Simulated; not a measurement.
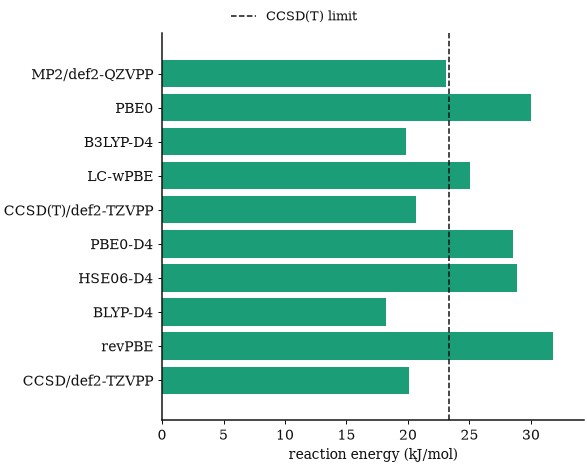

Electronic reaction energy of CH₄AlFS ([CH3][Al]([F])[SH]) + CH₅N (CN) → C₂H₇AlFN (C[NH][Al]([CH3])[F]) + H₂S (S) (SMILES in brackets) at several levels (functionals in def2-TZVPP unless a basis is named), isolated molecules at PBE0-D4 triple-zeta geometries, minima by their frequencies, no zero-point or thermal terms. The line is frozen-core CCSD(T) at the basis limit (MP2 extrapolated from triple and quadruple zeta, plus CCSD(T) less MP2 in a smaller set). No dispersion term is added to PBE0, LC-wPBE and revPBE. The distance of MP2/def2-QZVPP, CCSD(T)/def2-TZVPP and CCSD/def2-TZVPP to the limit includes basis error.

What range do the values span, the line included?

Answer. From 18.2 kJ/mol (BLYP-D4) to 31.8 kJ/mol (revPBE).

What do zero-point energy and temperature add?

Answer. Zero-point change −10.5 kJ/mol; at 298.15 K and 1 bar the CCSD(T) limit plus thermal terms gives an enthalpy of reaction of 14.7 and a free energy of 19.1 kJ/mol (harmonic PBE0-D4 modes, ideal gas).

Note: one conformer of each flexible molecule.
